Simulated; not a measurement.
## Electronic structure of SiF4···H2O in real space

Input

```
crystal:
  periodic: [false, false, false]
  atoms:
    - { symbol: Si, position_ang: [0.0, 0.0, 0.0] }
    - { symbol: F, position_ang: [0.0, 0.0, 1.94] }
    - { symbol: F, position_ang: [1.4994, 0.0, -0.5295] }
    - { symbol: F, position_ang: [-0.7489, 1.2974, -0.5295] }
    - { symbol: F, position_ang: [-0.7489, -1.2974, -0.5295] }
    - { symbol: O, position_ang: [-1.879, 0.0, 0.6243] }
    - { symbol: H, position_ang: [-2.4241, -0.6297, 0.053] }
    - { symbol: H, position_ang: [-1.1493, 0.0, 1.6846] }
basis:
  gaussian: { orbitals: "6-31G*" }
hamiltonian:
  xc: b3lyp
  dispersion: d4
relax:
  f_tol: 0.15
  max_steps: 25
  restrain:
    - { distance: [0, 5], at: 2.88, k: 30.0 }
    - { distance: [7, 1], at: 2.12, k: 30.0 }
    - { distance: [0, 1], at: 1.59, k: 30.0 }
    - { distance: [7, 5], at: 1.01, k: 30.0 }
output:
  orbitals: {}
```

Launched as:

```sh
dft run input.yaml --threads 2 --pin off --max-ram 3072MiB --backend cpu --events-out ev --progress --plain --runs-dir out
```

The fields are those of the run's last geometry, not of the input's.

Not at a stationary point (largest force 0.8 eV/Å).

Level of theory: RKS B3LYP-D4/6-31G* in the program.

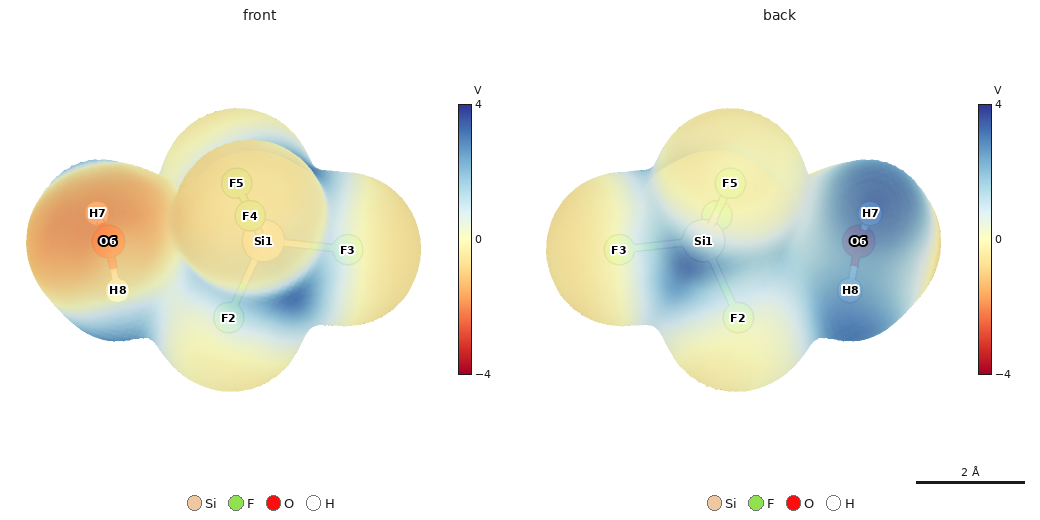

Figure 1. The molecular electrostatic potential painted on the density surface at 0.004 e/bohr³, seen from the front and from behind; red is negative and blue positive.

### Where is the surface potential most negative and most positive?

The most negative region (about −1.8 V) lies over O6, the most positive (about +3.2 V) over Si1 and H7. O6 is a likely acceptor of a hydrogen bond.

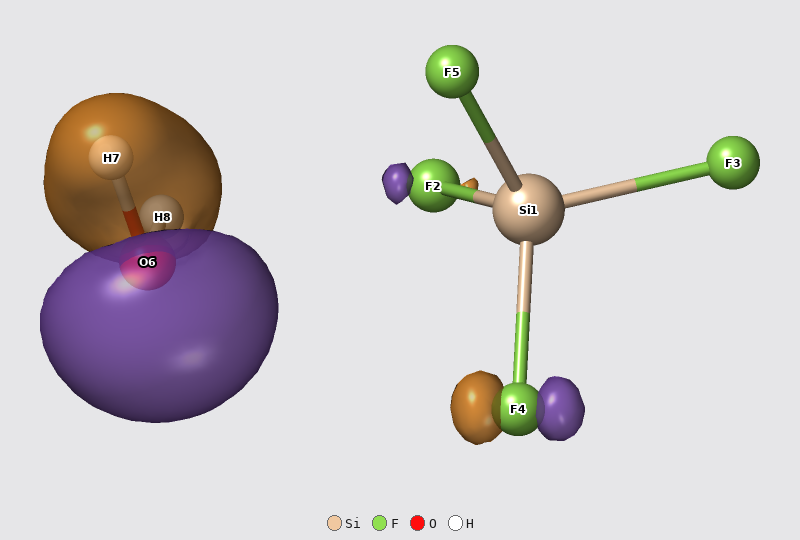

Figure 2. The HOMO−1 at ±0.2 Å⁻³ᐟ² (orange and purple are the two phases), seen from one side.

### What is the character of this orbital?

Its weight (Hirshfeld) is mainly on O6 (about 80 %), H8 (about 10 %) and H7 (about 10 %); largely a lone pair of O6. Its energy is −10.76 eV.

The B3LYP-D4/6-31G* relaxation behind this (8 atoms in its input) took 21 s of wall time on 2 threads of Arm Neoverse V2, with a peak memory of 0.2 GiB. The host was shared, so the time is rough. The program was a development build.
